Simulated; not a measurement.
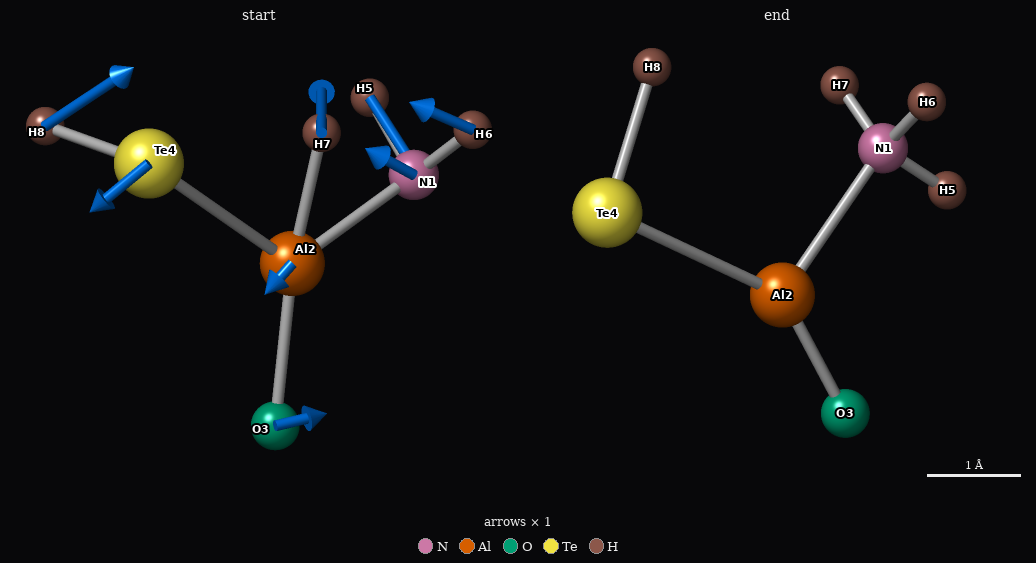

The structure of AlNH4TeO before (left) and after (right) a relaxation, at one scale. The blue arrows give the displacements, at their true length.

A ball-and-stick model, seen at a tilt.

The run was meant to prepare an end point of a later path (hydrogen shift) calculation, from a guessed geometry; whether the relaxed structure still is that end point isn't judged here.

Method: RHF/def2-mTZVP.

Input
```yaml
crystal:
  periodic: [false, false, false]
  atoms:
    - { symbol: "N", position_ang: [-0.3034, 1.6138, -0.2096] }
    - { symbol: Al, position_ang: [0.3395, -0.1009, 0.0603] }
    - { symbol: O, position_ang: [2.1038, -0.4189, -0.164] }
    - { symbol: Te, position_ang: [-1.1851, -2.0255, 0.7475] }
    - { symbol: H, position_ang: [-1.0876, 1.5688, -0.9737] }
    - { symbol: H, position_ang: [-0.8322, 1.9542, 0.6616] }
    - { symbol: H, position_ang: [-1.09928, 0.20663, 0.51519] }
    - { symbol: H, position_ang: [-1.4936, -2.3931, -0.9285] }
basis:
  gaussian: { orbitals: def2-mTZVP }
hamiltonian:
  xc: hf
relax:
  f_tol: 0.02
  max_steps: 50
output:
  orbitals: {}
```

Launched with:
```bash
dft run input.yaml --threads 2 --pin off --max-ram 3072MiB --backend cpu --events-out ev --progress --plain --runs-dir out
```

> Describe what moved and what it gained.

The relaxation stopped without meeting its thresholds, so the last structure isn't shown to be converged. It used up its limit of 50 steps. The largest move after the best rigid fit is that of H7, 1.69 Å. By element the largest moves are H 1.69 Å, Te 0.86 Å, N 0.70 Å, O 0.62 Å, Al 0.46 Å. Among the contacts that change: Te4–H7 2.246 → 3.889 Å, Al2–H7 1.540 → 2.625 Å, N1–H7 1.772 → 1.006 Å, Al2–O3 1.807 → 1.584 Å. New bonds form, among them: N1–H7 (1.77 → 1.01 Å). Bonds break, among them: Al2–H7 (1.54 → 2.62 Å). Bond angles that change, for instance: O3–Al2–Te4 119.0° → 146.1°, N1–Al2–Te4 122.1° → 107.0°, N1–Al2–O3 119.0° → 107.0°. Among other motions, groups turn about Al2–Te4 by about 90°. After 40 accepted moves (49 points after the start) the energy has fallen by 640.8 kJ/mol. The largest force component goes from 12 to 0.024 eV/Å. The line search rejected the trial steps at points 12, 20, 27, 29, 36, 39, 42, 44 and more of the run, counted from 0. The forces were under the threshold at step 41 (counted from 0), but the run went on from there. The run took 84 s on 2 threads of Intel(R) Xeon(R) 6975P-C (Granite Rapids) (shared host), peak memory 0.29 GiB.

Limits of the set-up: Hartree-Fock leaves out electron correlation.
